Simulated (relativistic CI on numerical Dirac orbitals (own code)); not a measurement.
```
atom Pa  Z=91  charge=2  electrons=89
nucleus A=231  rms_radius_fm=5.6995
hamiltonian dirac-coulomb  breit=on  qed=on  c_scale=1
orbitals kli  potential=per-configuration
slater_scale 0.85
correlation p86
mixing on
configurations
  [Rn] 5f2 6d
  [Rn] 5f 6d2
  [Rn] 5f3
  [Rn] 6d3
  [Rn] 5f 7s2
  [Rn] 5f2 7p
  [Rn] 6d2 7s
  [Rn] 5f 6d 7p
  [Rn] 6d 7s2
  [Rn] 5f2 6f
  [Rn] 5f 7s 7p
  [Rn] 5f2 7d
  [Rn] 5f 5g 6d
  [Rn] 5f2 8s
  [Rn] 5f 6d 7d
  [Rn] 6d2 7p
  [Rn] 5f2 8p
  [Rn] 5f 6d 8s
  [Rn] 5f 6d 8p
  [Rn] 6d 7s 7p
  [Rn] 5f 6f 7p
  [Rn] 6d 6f 7p
  [Rn] 5f2 9s
  [Rn] 5g2 6d
  [Rn] 5f 7s 8s
  [Rn] 5f 7p2
  [Rn] 5f2 8d
  [Rn] 5f 6d 6f
  [Rn] 6d2 6f
  [Rn] 5f 6d 9s
  [Rn] 5f2 5g
  [Rn] 5f2 7f
  [Rn] 5f2 9p
  [Rn] 5f 6d 8d
  [Rn] 5f 8s2
  [Rn] 5f 5g 7p
end
```

Run as (the task file carries these settings):
```bash
python run_levels.py task.json out
```

The calculation used relativistic configuration interaction, KLI exchange-only orbitals, Breit term, model QED, valence Slater integrals scaled by 0.85, a P86 correlation estimate for each configuration (in-house radial CI code). The envelope is a Gaussian of full width 7 nm, scaled to the tallest stick.

Levels without a good LS label are named by their open jj subshells in square brackets.

The plot shows absorption lines from the lowest level (oscillator strengths f):

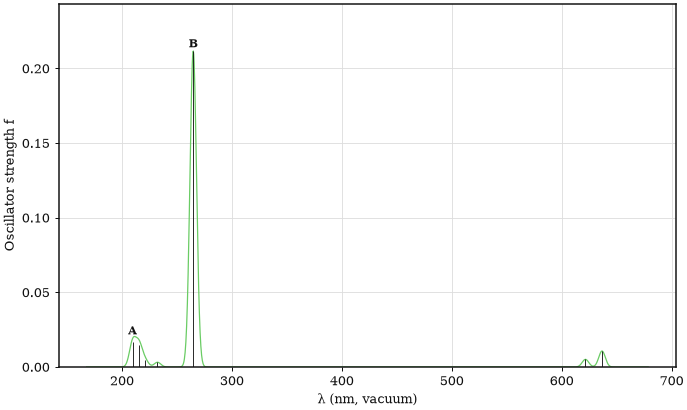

The lettered lines are A: 5f² 7p [(5f₅/₂)² 7p₃/₂] J = 11/2 ← 5f² 6d [(5f₅/₂)² 6d₃/₂] J = 11/2, 209.8 nm, f = 0.017; B: 5f² 7p [(5f₅/₂)² 7p₁/₂] J = 9/2 ← 5f² 6d [(5f₅/₂)² 6d₃/₂] J = 11/2, 264.8 nm, f = 0.21. The strongest, B, lies in the ultraviolet region.

Caveat: near-neutral ion: configurations can be misplaced by up to about 10000 cm⁻¹, over 20000 where the f count changes; rates and lifetimes follow the computed energies and can be off by orders of magnitude; the fine structure of a weakly bound d or f electron outside closed shells is too small or inverted; only a limited list of configurations is included, so lower levels can be missing; only lines among the lowest 400 of 3084 levels are drawn.

The calculation behind this took 7.3 s on one thread (processor not recorded).
